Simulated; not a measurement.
## Single-point calculation, with input and output: Ca₃PbH₂

- system: Ca₃PbH₂ (12 atoms in the cell)
- method: DFT PBE, scalar-relativistic, plane waves, PAW, no spin polarisation

The structure was built on a prototype by a generator; it need not be a known phase. It belongs to a series of runs on one base structure; here: MAX phase (312) type (P6_3/mmc, No. 194).

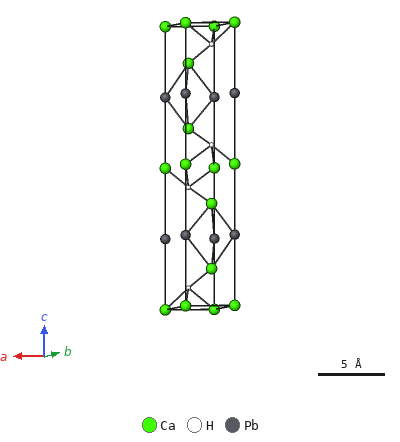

**Figure 1.** The structure (ball-and-stick view of the cell of the calculation, seen at an oblique angle). An atom can appear more than once, as a periodic image. Near neighbours in the periodic cell (some may lie outside the picture): Ca has 6 H at 2.68 Å; Ca has 3 H at 2.57 Å and 3 Pb at 3.31 Å; H has 6 Ca at 2.57 to 2.68 Å; Pb has 6 Ca at 3.31 Å.

## Input
```yaml
crystal:
  lattice:
    - [3.7694048995, 0.0, 0.0]
    - [-1.8847024497, 3.2644004001, 0.0]
    - [0.0, 0.0, 21.7323995834]
  atoms:
    - { symbol: Ca, position: [0.0, 0.0, 0.5] }
    - { symbol: Ca, position: [0.0, 0.0, 0.0] }
    - { symbol: Ca, position: [0.3333333333, 0.6666666667, 0.365] }
    - { symbol: Ca, position: [0.6666666667, 0.3333333333, 0.865] }
    - { symbol: Ca, position: [0.6666666667, 0.3333333333, 0.635] }
    - { symbol: Ca, position: [0.3333333333, 0.6666666667, 0.135] }
    - { symbol: H, position: [0.3333333333, 0.6666666667, 0.928] }
    - { symbol: H, position: [0.6666666667, 0.3333333333, 0.428] }
    - { symbol: H, position: [0.6666666667, 0.3333333333, 0.072] }
    - { symbol: H, position: [0.3333333333, 0.6666666667, 0.572] }
    - { symbol: Pb, position: [0.0, 0.0, 0.25] }
    - { symbol: Pb, position: [0.0, 0.0, 0.75] }
basis:
  ecutwfc: 420
kpoints:
  mp_grid: { grid: [6, 6, 1] }
hamiltonian:
  xc: pbe
scf:
  occupations: { method: gaussian, width: 0.1 }
  lower_state_search: "off"
output:
  forces: true
  stress: true
  eigenvalues: true
```

Machine: 1 thread of Arm Neoverse V2, 24 GiB of memory available, shared host.

Launch command:
```bash
dft run input.yaml --threads 1 --pin off --max-ram 2560MiB --backend cpu --events-out ev --progress --plain --runs-dir out
```

## Log
```
Engine: dft, aarch64-unknown-linux-gnu
Pseudopotentials: kind: paw
Pseudopotential: Ca, paw, valence charge 10, recommended cutoff 420 eV (normal), Ca.paw
Pseudopotential: H, paw, valence charge 1, recommended cutoff 420 eV (normal), H.paw
Pseudopotential: Pb, paw, valence charge 14, recommended cutoff 420 eV (normal), Pb.paw
Functional definition: PBE
  parameter kappa = 0.804
  parameter beta = 0.06672455060314922
  exchange = pbe_x(kappa = kappa, mu = beta*pi^2/3)
  correlation = pbe_c(beta = beta)
Crystal: 12 atoms, lattice volume = 267.414 Å³
Basis set: ecut = 420 eV, 5233 PW (Γ), exchange–correlation on 54×54×300 points (8 copies of the dense FFT grid, shifted against one another)
Bands: 58, of which v1, the nominal top of the filled ones, is band 46 counted from 1 (45 counted from 0)
Symmetry: 24 space group operations
Space group: P63/mmc (ITA 194), of the structure as read, at distance tolerance 6.4e-5 Å
k-points: 7 of 36
Non-local potential: Ca, projectors of the file, l = 0: 3, l = 1: 2, l = 2: 2
Non-local potential: H, projectors of the file, l = 0: 2, l = 1: 1
Non-local potential: Pb, projectors of the file, l = 0: 2, l = 1: 2, l = 2: 2, l = 3: 2
PAW form: soft (Blöchl's): semilocal exchange-correlation on the pseudo side does not see the compensation charge
PAW one-centre angular grid: Ca, 110 points (default); XC on 64 Gauss nodes
PAW one-centre angular grid: H, 110 points (default); XC on 64 Gauss nodes
PAW one-centre angular grid: Pb, 590 points (default); XC on 64 Gauss nodes
Initial density: superposition of atomic densities (neutral atoms: chi_scale 0, normalization atom), corrected by the library's trained network
Initial wavefunctions: pseudopotential atomic-orbital guess
Functional: x = pbe(κ = 0.804, μ = 0.2195149727645171), c = pbe(β = 0.06672455060314922)
SCF iter   1: F=—  HF=-34780.491873 eV  |F-HF|=—  |Δ(HF+E_count)|=         —  Δρ=5.62e-3  dr2=1.57e0  ethr=1.77e-3  ⟨swp⟩=13.3  Hψ=2310  notcnv=0
preconditioner: auto → Resta (q_TF=auto, 2.284 Å⁻¹)  ε∞=6.0  [insulator: Δε(μ)=0.125 eV  Ē_g=4.967 eV  σ=0.100 eV  W_gap=0.57  n_scr=68 (ndim 8)  ℏωp=11.1 eV  f_vac=0.000  D(μ)=5.06/eV (n_scr^D=12)  ε∞_Penn≈6.0]
SCF iter   2: F=—  HF=-34780.494146 eV  |F-HF|=—  |Δ(HF+E_count)|=   2.27e-3  Δρ=5.58e-3  dr2=1.68e0  ethr=1.71e-3  ⟨swp⟩=2.7  Hψ=542  notcnv=0  defer=33
preconditioner: auto → Kerker (q_TF=auto, 2.284 Å⁻¹)  [metal: Δε(μ)=0.061 eV  Ē_g=4.859 eV  σ=0.100 eV  W_gap=0.33  n_scr=68 (ndim 8)  ℏωp=11.1 eV  f_vac=0.000  D(μ)=8.26/eV (n_scr^D=70)]
SCF iter   3: F=—  HF=-34780.405995 eV  |F-HF|=—  |Δ(HF+E_count)|=   8.82e-2  Δρ=1.38e-3  dr2=1.43e-2  ethr=1.71e-3  ⟨swp⟩=2.1  Hψ=408  notcnv=0  defer=33
SCF iter   4: F=—  HF=-34780.404756 eV  |F-HF|=—  |Δ(HF+E_count)|=   1.24e-3  Δρ=3.56e-4  dr2=8.69e-4  ethr=1.56e-5  ⟨swp⟩=2.0  Hψ=493  notcnv=0  defer=26
SCF iter   5: F=—  HF=-34780.404666 eV  |F-HF|=—  |Δ(HF+E_count)|=   8.95e-5  Δρ=1.70e-4  dr2=1.02e-4  ethr=9.44e-7  ⟨swp⟩=2.0  Hψ=460  notcnv=0  defer=26
SCF iter   6: F=—  HF=-34780.404673 eV  |F-HF|=—  |Δ(HF+E_count)|=   6.70e-6  Δρ=3.42e-5  dr2=5.36e-6  ethr=1.11e-7  ⟨swp⟩=2.0  Hψ=462  notcnv=0  defer=26
SCF iter   7: F=—  HF=-34780.404724 eV  |F-HF|=—  |Δ(HF+E_count)|=   5.10e-5  Δρ=8.94e-6  dr2=6.89e-7  ethr=5.83e-9  ⟨swp⟩=2.0  Hψ=461  notcnv=0  defer=26
SCF iter   8: F=-34780.404724 eV  HF=-34780.404724 eV  |F-HF|=1.57e-8  |Δ(HF+E_count)|=   1.85e-8  Δρ=2.13e-6  dr2=2.91e-8  ethr=1.09e-10  ⟨swp⟩=13.1  Hψ=2091  notcnv=0
SCF 1 converged in 8 iterations: F = -34780.404724 eV  dr2 = 2.91e-8
  greatest PAW one-centre occupation: 0.996 electrons in one spin orbital (limit 2), on the Ca atom at site 1 (counted from 0), in its partial waves of l = 0
SCF converged after 8 iterations
Free energy (F): -34780.404724 eV
Harris-Foulkes:  -34780.404724 eV  (|F-HF|=1.57e-8)
Internal energy: -34780.355555 eV  (E = F + TS)
E sigma→0 (E₀):  -34780.380139 eV
Entropy (-TS):   -0.049169 eV (-4.097 meV/atom)
Fermi energy:    7.860012 eV
--- Per-component energies (eV) ---
  E_band       = -1016.334175
  E_kinetic    = 2301.504829
  E_local      = -7165.339151  (includes V_loc(G=0)·N_el)
  E_nonlocal   = 1086.471121
  E_hartree    = 2582.098006
  E_xc         = -1298.847389
  E_vxc        = -1336.383961  (∫ρ·V_xc dr)
  E_paw        = -25967.442323  (= ΣΔE_a)
  E_vpaw       = -1066.779039  (= ΣTr[D̂ρ^β])
  E_aug_tail   = -0.004173  (compensation charges beyond the density's cutoff)
  E_ewald      = -6318.796474
  E_smearing   = -0.049169  (= −TS)
  E_closure    = -0.000000  (closes the sum)
  Σ components = -34780.404724   (vs F -34780.404724, Δ=0.00e0)
--- Forces (eV/Å), atoms counted from 1 ---
  atom   1  Ca     0.00000000     0.00000000     0.00000000
  atom   2  Ca     0.00000000     0.00000000     0.00000000
  atom   3  Ca     0.00000000     0.00000000    -0.08272877
  atom   4  Ca    -0.00000000    -0.00000000    -0.08272877
  atom   5  Ca    -0.00000000    -0.00000000     0.08272877
  atom   6  Ca     0.00000000     0.00000000     0.08272877
  atom   7  H      0.00000000     0.00000000     0.03623614
  atom   8  H     -0.00000000    -0.00000000     0.03623614
  atom   9  H     -0.00000000    -0.00000000    -0.03623614
  atom  10  H      0.00000000     0.00000000    -0.03623614
  atom  11  Pb     0.00000000    -0.00000000     0.00000000
  atom  12  Pb     0.00000000     0.00000000     0.00000000
  max |Σ_I F_I| component: 2.08e-17 eV/Å
--- Stress (GPa, compression-positive) ---
        0.135555      -0.000000       0.000000
       -0.000000       0.135555       0.000000
        0.000000       0.000000      -0.216346
  P = ⅓ Tr σ = 0.0183 GPa (0.183 kbar)
--- Band table (eV; the first three rows and the last of 7) ---
  k-point 0: bands = ["-33.9583", "-33.9583", "-33.7935", "-33.7933", "-33.7925", "-33.7924", "-15.0647", "-15.0635", "-14.9001", "-14.9001", "-14.9001", "-14.9001", "-14.8438", "-14.8360", "-14.7954", "-14.7889", "-14.7431", "-14.7431", "-14.7431", "-14.7431", "-14.7417", "-14.7417", "-14.7416", "-14.7416", "-8.8209", "-8.8209", "-8.8209", "-8.8209", "-8.7643", "-8.7643", "-8.7199", "-8.7199", "-8.7199", "-8.7199", "-1.7943", "-1.7898", "1.3818", "1.5304", "2.3506", "2.6498", "4.8750", "5.4598", "6.5953", "7.7472", "8.2204", "9.4006", "9.7385", "9.7385", "9.8313", "9.8740", "9.8740", "10.0241", "10.0241", "10.1643", "10.1643", "10.1957", "10.2203", "10.2203"]
  k-point 1: bands = ["-33.9542", "-33.9542", "-33.7895", "-33.7894", "-33.7888", "-33.7887", "-15.0516", "-15.0509", "-14.9505", "-14.9500", "-14.9105", "-14.9105", "-14.8279", "-14.8224", "-14.8037", "-14.7979", "-14.7851", "-14.7843", "-14.7757", "-14.7754", "-14.7531", "-14.7528", "-14.7509", "-14.7506", "-8.8279", "-8.8279", "-8.7884", "-8.7884", "-8.7419", "-8.7419", "-8.7359", "-8.7359", "-8.7237", "-8.7237", "-1.4555", "-1.4524", "1.7356", "1.8488", "2.6013", "2.8073", "5.2241", "5.5811", "7.0274", "7.9013", "8.2907", "8.7595", "8.9471", "9.0542", "9.1267", "9.3334", "9.4122", "9.6064", "9.7902", "9.9570", "9.9763", "10.1452", "10.1649", "10.2884"]
  k-point 2: bands = ["-33.9459", "-33.9459", "-33.7816", "-33.7816", "-33.7813", "-33.7812", "-15.0381", "-15.0378", "-15.0295", "-15.0295", "-14.9311", "-14.9311", "-14.8709", "-14.8694", "-14.8565", "-14.8540", "-14.8111", "-14.8080", "-14.7957", "-14.7936", "-14.7728", "-14.7721", "-14.7693", "-14.7686", "-8.8480", "-8.8480", "-8.7674", "-8.7674", "-8.7314", "-8.7314", "-8.7225", "-8.7225", "-8.6931", "-8.6931", "-0.5537", "-0.5529", "2.5877", "2.6197", "3.0871", "3.1278", "5.9842", "6.0201", "6.2256", "6.2691", "7.5629", "7.6136", "7.9658", "8.2089", "8.3941", "8.4591", "8.6833", "8.7847", "9.5659", "9.6038", "9.6690", "9.6900", "10.0836", "10.3889"]
  k-point 6: bands = ["-33.9397", "-33.9397", "-33.7757", "-33.7757", "-33.7757", "-33.7757", "-15.0265", "-15.0265", "-15.0265", "-15.0265", "-15.0108", "-15.0105", "-14.8608", "-14.8584", "-14.8580", "-14.8580", "-14.8567", "-14.8567", "-14.8363", "-14.8342", "-14.7991", "-14.7991", "-14.7981", "-14.7981", "-8.7663", "-8.7663", "-8.7616", "-8.7616", "-8.7606", "-8.7606", "-8.7563", "-8.7563", "-8.6779", "-8.6779", "0.4425", "0.4425", "3.3974", "3.3974", "3.3982", "3.3982", "5.9809", "5.9809", "6.0400", "6.0400", "6.7801", "6.8736", "7.4745", "7.7764", "7.8476", "7.8476", "8.0516", "8.0516", "8.3838", "8.6841", "9.0869", "9.0869", "10.3052", "10.3052"]
```

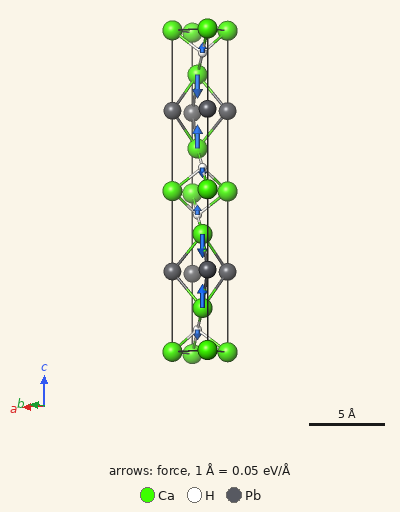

**Figure 2.** Forces on the atoms as blue arrows (ball-and-stick view of the cell of the calculation, seen at an oblique angle). The largest act on Ca3, Ca4, Ca5, Ca6 (0.08 eV/Å); all 4 H atoms (0.04 eV/Å). Atoms are counted from 1 in the order of the input and aren't labelled in the picture. The geometry is not a stationary point of this energy.

## Key numbers

| quantity | value |
| --- | --- |
| outcome | converged |
| space group (tolerance 0.01 Å) | P6₃/mmc (194) |
| electrons treated | 92 |
| free energy | −34780.4047 eV |
| Fermi energy | 7.860 eV |
| gap on the k-point mesh | none (metallic) |
| pressure | 0.02 GPa |
| largest force (length of the vector) | 0.083 eV/Å |
| wall time | 6.5 s |
| peak memory | 0.49 GiB |

Spin–orbit coupling is left out, which matters for Pb.
